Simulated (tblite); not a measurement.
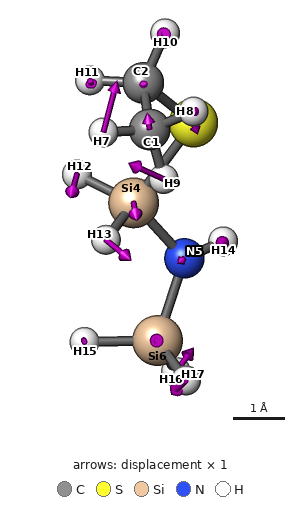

A relaxation of C2H11NSSi2. The starting structure is drawn; purple arrows show the displacements, at their true length. The two geometries are superimposed by the best rigid fit.

A ball-and-stick model, seen from a free direction.

Theory: tblite, GFN2-xTB geometry optimisation, gas phase. 

Question: What did the optimiser do to the structure, and how much energy did it gain?

Answer: After 139 geometry steps the energy has fallen by 11.3 kcal/mol. An H atom moves most after the best rigid fit: 1.09 Å. By element the largest moves are H 1.09 Å, Si 0.60 Å, C 0.36 Å, S 0.26 Å, N 0.20 Å. Some distances before and after: H–Si 1.488 → 1.464 Å, C–H 1.109 → 1.087 Å, H–Si 1.442 → 1.463 Å, N–Si 1.735 → 1.715 Å. Bond angles that change, for instance: N–Si–H 114.6° → 105.8°, Si–N–Si 118.5° → 127.1°, C–C–S 104.9° → 112.4°. Among other motions, groups turn about C–C by about 35°, N–Si by about 25°, S–Si by about 20°.

The GFN2-xTB geometry optimisation behind this (17 atoms in its input) took 1.1 s on one thread of Arm Neoverse V1, with a peak memory of 0.18 GiB. The host was shared with other jobs.
